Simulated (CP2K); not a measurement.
# C2H8BN (SMILES C=C[BH2-][NH3+]) at GFN2-xTB

What is the energy difference between two shapes of C2H8BN at GFN2-xTB? 

The results are computed with CP2K 2026.2.

5 further runs of the same task are left out: 5 set aside as unsound or not needed.

## (1) The structure to begin with

C2H8BN has 12 atoms, charge 0, and is taken as a singlet. As SMILES, `C=C[BH2-][NH3+]`. The coordinates come from a GFN2-xTB relaxation. This is one conformer, not always the lowest.

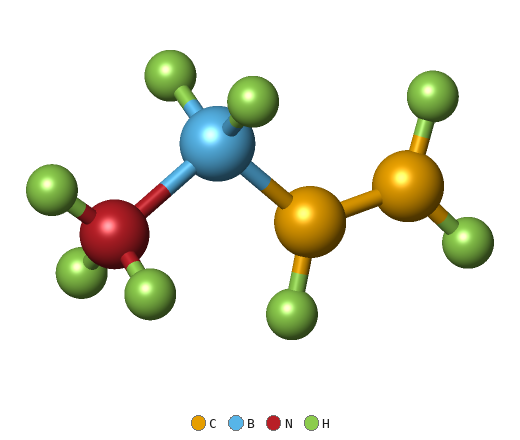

Viewed from a chosen angle; carbon amber, boron blue, nitrogen red, hydrogen green.

## (2) Energy and forces at GFN2-xTB

Input file molecule.inp:

```
&GLOBAL
 PROJECT_NAME molecule
 RUN_TYPE ENERGY_FORCE
 PRINT_LEVEL MEDIUM
&END
&FORCE_EVAL
 METHOD Quickstep
 &DFT
  &QS
   METHOD XTB
   EPS_DEFAULT 1.0E-10
   &XTB
    GFN_TYPE TBLITE
    &TBLITE
     METHOD GFN2
    &END
    CHECK_ATOMIC_CHARGES F
   &END
  &END
  &POISSON
   PERIODIC NONE
   POISSON_SOLVER ANALYTIC
  &END
  &SCF
   SCF_GUESS ATOMIC
   EPS_SCF 1.0E-06
   MAX_SCF 150
   ADDED_MOS 2
   &DIAGONALIZATION
    ALGORITHM STANDARD
   &END
   &MIXING
    METHOD DIRECT_P_MIXING
    ALPHA 0.4
   &END
  &END
  &PRINT
   &MOMENTS
    PERIODIC F
    REFERENCE COM
    MAX_MOMENT 1
   &END
   &MO ON
    ENERGIES T
    OCCUPATION_NUMBERS T
    NDIGITS 6
    &EACH
     QS_SCF 0
    &END
    ADD_LAST NUMERIC
   &END
   &HIRSHFELD OFF
   &END
  &END
 &END
 &SUBSYS
  &CELL
   ABC 16.4 15.5 14.9
   PERIODIC NONE
  &END
  &COORD
   UNIT bohr
   C     -3.4010346     1.7472597     1.3054984
   C     -1.1910944     1.2536065     0.2438881
   B      0.2583634    -1.3956761     0.2798117
   N      2.9260708    -0.8940672    -1.2922703
   H     -4.3079520     3.5775161     1.2245992
   H     -4.4198048     0.3054931     2.3240041
   H     -0.2919816     2.8256319    -0.7500512
   H     -0.8066296    -3.0189509    -0.8660615
   H      0.8990939    -2.0462143     2.3392164
   H      3.9464473    -2.5131657    -1.3552927
   H      3.9101457     0.4793101    -0.3886789
   H      2.4784136    -0.3207621    -3.0646444
  &END
  &TOPOLOGY
   &CENTER_COORDINATES
   &END
  &END
 &END
 &PRINT
  &FORCES ON
  &END
 &END
&END
```

On the command line:

```sh
OMP_NUM_THREADS=1 cp2k.psmp -i molecule.inp -o molecule.out
```

Log:

```text
CP2K| version string:                                       CP2K version 2026.2
 CP2K| Input file name                                              molecule.inp

 GLOBAL| Basis set file name                                           BASIS_SET
 GLOBAL| Potential file name                                           POTENTIAL
 GLOBAL| Coordinate file name                                      __STD_INPUT__
 GLOBAL| Method name                                                        CP2K
 GLOBAL| Project name                                                   molecule
 GLOBAL| Run type                                                   ENERGY_FORCE
 GLOBAL| FFT library                                                       FFTW3
 GLOBAL| Diagonalization library                                       ScaLAPACK
 GLOBAL| Global print level                                               MEDIUM
 GLOBAL| Total number of message passing processes                             1
 GLOBAL| Number of threads for this process                                    1
 GLOBAL| CPU model name                                                  UNKNOWN

 CELL| Volume [angstrom^3]:                                          3787.580000
 CELL| Vector a [angstrom]:      16.400     0.000     0.000   |a| =    16.400000
 CELL| Vector b [angstrom]:       0.000    15.500     0.000   |b| =    15.500000
 CELL| Vector c [angstrom]:       0.000     0.000    14.900   |c| =    14.900000
 CELL| Angle (b,c), alpha [degree]:                                    90.000000
 CELL| Angle (a,c), beta  [degree]:                                    90.000000
 CELL| Angle (a,b), gamma [degree]:                                    90.000000
 CELL| Numerically orthorhombic:                                             YES
 CELL| Periodicity                                                          NONE

 GENERATE|  Preliminary Number of Bonds generated:                             0
 GENERATE|  Achieved consistency in connectivity generation.

                  #####   #####        #     #   #     #       #
                 #     # #     #      #    ##### #     #   # #####  ####
                 #     # #           #       #   ###   #       #   #    #
                 #     #  #####     #        #   #  #  #   #   #   ######
                 #   # #       #   #         #   #   # #   #   #   #
                 #    #  #     #  #          #   #  #  # # #   #    #   #
                  #### #  #####  #           #   ###   ##  #   #     ###

                                   GFN2-xTB
                                 Version 0.0

 xTB| Parameter file                                             xTB1_parameters
 xTB| Basis expansion STO-NG                                                   6
 xTB| Basis expansion STO-NG for Hydrogen                                      4
 xTB| Repulsive pair potential accuracy                               0.1000E-09
 xTB| Repulsive enhancement factor                                      0.000000
 xTB| Halogen interaction potential                                            T
 xTB| Halogen interaction potential cutoff radius                         20.000
 xTB| Nonbonded interactions                                                   F
 xTB| vdW potential type:                                              DFTD3(BJ)
 xTB| D3 Dispersion: Parameter                                         dftd3.dat
 xTB| Huckel constants ks kp kd                        1.850     2.250     2.000
 xTB| Huckel constants ksp k2sh                                  2.080     2.850
 xTB| Mataga-Nishimoto exponent                                            2.000
 xTB| Repulsion potential exponent                                         1.500
 xTB| Coordination number scaling kcn(s) kcn(p) kc     0.006    -0.003    -0.005
 xTB| Electronegativity scaling                                           -0.007
 xTB| Halogen potential scaling kxr kx2                          1.300     0.440
 xTB| SCC mixer:                                                       AUTO
 xTB| tblite accuracy:                                                 1.000E+00
 xTB| tblite SCC mixer damping:                                            0.400
 xTB| tblite SCC mixer iterations:                                           250
 xTB| tblite SCC mixer memory:                                               250
 xTB| tblite SCC mixer solver:                                         GVD
 xTB| tblite SCC mixer omega0:                                         1.000E-02
 xTB| tblite SCC mixer min weight:                                     1.000E+00
 xTB| tblite SCC mixer max weight:                                     1.000E+05
 xTB| tblite SCC mixer weight factor:                                  1.000E-02

 ATOMIC KIND INFORMATION

  1. Atomic kind: C                                     Number of atoms:       2

     Orbital Basis Set                                                 C _STO-4G

       Number of orbital shell sets:                                           2
       Number of orbital shells:                                               2
       Number of primitive Cartesian functions:                                8
       Number of Cartesian basis functions:                                    4
       Number of spherical basis functions:                                    4
       Norm type:                                                              3

     AE Potential information for                                         Carbon
       Gaussian exponent of the core charge distribution:               3.373250
       Electronic configuration (s p d ...):                       2   2   0   0

[... 95 lines left out ...]
 PW_GRID| spherical cutoff:                                                   NO
 PW_GRID|   Bounds   1             -7       7                Points:          15
 PW_GRID|   Bounds   2             -7       7                Points:          15
 PW_GRID|   Bounds   3             -7       7                Points:          15
 PW_GRID| Volume element (a.u.^3)   7.573         Volume (a.u.^3)     25559.8571
 PW_GRID| Grid span                                                    FULLSPACE

 POISSON| Solver                                                        ANALYTIC
 POISSON| Periodicity                                                       NONE

 Extrapolation method: initial_guess

 Number of electrons:                                                         24
 Number of occupied orbitals:                                                 12
 Number of molecular orbitals:                                                24

 Number of orbital functions:                                                 24
 Number of independent orbital functions:                                     24

 SCF WAVEFUNCTION OPTIMIZATION

  Step     Update method      Time    Convergence         Total energy    Change
  ------------------------------------------------------------------------------
     1 TBLite/Diag 0.40E+00    0.0     0.44731151       -12.3464653611 -1.23E+01
     2 TBLite/Diag 0.40E+00    0.0     0.32442834       -12.4359298431 -8.95E-02
     3 TBLite/Diag 0.40E+00    0.0     0.12424193       -12.4606428404 -2.47E-02
     4 TBLite/Diag 0.40E+00    0.0     0.05968616       -12.4616816073 -1.04E-03
     5 TBLite/Diag 0.40E+00    0.0     0.02613768       -12.4623874217 -7.06E-04
     6 TBLite/Diag 0.40E+00    0.0     0.00321992       -12.4624006769 -1.33E-05
     7 TBLite/Diag 0.40E+00    0.0     0.00054573       -12.4624006485  2.84E-08
     8 TBLite/Diag 0.40E+00    0.0     0.00017416       -12.4624007812 -1.33E-07
     9 TBLite/Diag 0.40E+00    0.0     0.00001503       -12.4624007818 -5.64E-10
    10 TBLite/Diag 0.40E+00    0.0     0.00000728       -12.4624007818 -8.85E-11
    11 TBLite/Diag 0.40E+00    0.0     0.00000081       -12.4624007818  8.35E-13

  *** SCF run converged in    11 steps ***

  Core Hamiltonian energy:                                    -12.71743958229016
  Repulsive potential energy:                                   0.19198236221180
  Electrostatic energy:                                         0.06878538772138
  Self-consistent dispersion energy:                           -0.00573169231651
  Non-self consistent dispersion energy:                        0.00000274283407
  Correction for halogen bonding:                               0.00000000000000
  Electronic entropic energy:                                  -0.00000000000000
  Fermi energy:                                                -0.18537344893272

  Total energy:                                               -12.46240078183941
  Total energy (extrapolated to T->0):                        -12.46240078183941

 MULLIKEN POPULATION ANALYSIS

  # Atom   Element   Kind        Atomic population                    Net charge
       1     C          1                 4.096592                     -0.096592
       2     C          1                 4.117864                     -0.117864
       3     B          2                 2.846405                      0.153595
[... 8 lines of this table left out ...]
      12     H          4                 0.793550                      0.206450
 # Total charge                          24.000000                     -0.000000

 TB_DIPOLE| Dipole type                                             non-periodic
 TB_DIPOLE| Ref. Point [Bohr]      15.55743211      14.50166215      14.49376611
 TB_DIPOLE| Moment [a.u.]           1.89165541      -0.11664992      -0.97265355
 TB_DIPOLE| Moment [Debye]          4.80810799      -0.29649449      -2.47223851
 TB_DIPOLE| Derivative [a.u.]       0.00000000       0.00000000       0.00000000

 MO| EIGENVALUES AND OCCUPATION NUMBERS
 MO|
 MO|  Index      Eigenvalue [a.u.]        Eigenvalue [eV]             Occupation
 MO|      1              -0.659019             -17.932822               2.000000
 MO|      2              -0.572351             -15.574460               2.000000
 MO|      3              -0.569880             -15.507226               2.000000
[... 20 lines of this table left out ...]
 MO|     24               0.654850              17.819384               0.000000
 MO| Sum:                                                              24.000000
 MO| E(Fermi):           -0.185373 a.u.         -5.044268 eV
 MO| Band gap:            0.190228 a.u.          5.176358 eV

 ENERGY| Total FORCE_EVAL ( QS ) energy [hartree]            -12.462400781839412

 FORCES| Atomic forces [hartree/bohr]
 FORCES|   Atom     x               y               z               |f|
 FORCES|      1  1.65644961E-04 -2.87723260E-05 -6.76297048E-05   1.81217761E-04
 FORCES|      2 -1.44834215E-04  8.82251855E-05  8.46758510E-05   1.89553773E-04
 FORCES|      3  2.41848850E-04 -1.81161384E-04 -2.63145560E-04   4.00694271E-04
[... 9 lines of this table left out ...]
 FORCES| Sum     2.16833658E-16 -2.95445092E-17  9.58773534E-17
 FORCES| Total atomic force                                       2.38918773E-16

 MEMORY| Estimated peak process memory [MiB]                                 140

 -------------------------------------------------------------------------------
 ----                             MULTIGRID INFO                            ----
 -------------------------------------------------------------------------------
 total grid count     :           756              cutoff [a.u.]            1.00

 -------------------------------------------------------------------------------
 -                                                                             -
 -                                T I M I N G                                  -
 -                                                                             -
 -------------------------------------------------------------------------------
 SUBROUTINE                       CALLS  ASD         SELF TIME        TOTAL TIME
                                MAXIMUM       AVERAGE  MAXIMUM  AVERAGE  MAXIMUM
 CP2K                                 1  1.0    0.004    0.004    0.053    0.053
 qs_forces                            1  2.0    0.000    0.000    0.042    0.042
 qs_energies                          1  3.0    0.000    0.000    0.038    0.038
 scf_env_do_scf                       1  4.0    0.000    0.000    0.032    0.032
 scf_env_do_scf_inner_loop           11  5.0    0.005    0.005    0.032    0.032
 qs_scf_new_mos                      11  6.0    0.000    0.000    0.018    0.018
 cp_dbcsr_plus_fm_fm_t               13  7.8    0.000    0.000    0.011    0.011
 calculate_dm_sparse                 12  7.0    0.000    0.000    0.011    0.011
 dbcsr_multiply_generic              13  8.8    0.001    0.001    0.009    0.009
 rebuild_ks_matrix                   12  6.8    0.000    0.000    0.008    0.008
 build_tblite_ks_matrix              12  7.8    0.008    0.008    0.008    0.008
 qs_ks_update_qs_env                 11  6.0    0.000    0.000    0.007    0.007
 qs_init_subsys                       1  2.0    0.001    0.001    0.005    0.005
 copy_dbcsr_to_fm                    23  7.3    0.000    0.000    0.005    0.005
 make_m2s                            26  9.8    0.000    0.000    0.004    0.004
 -------------------------------------------------------------------------------

 -------------------------------------------------------------------------------
```

It took 0.45 s on 1 thread of Arm Neoverse N1, shared host; peak memory 0.14 GiB.

[end of part 1 of 2]
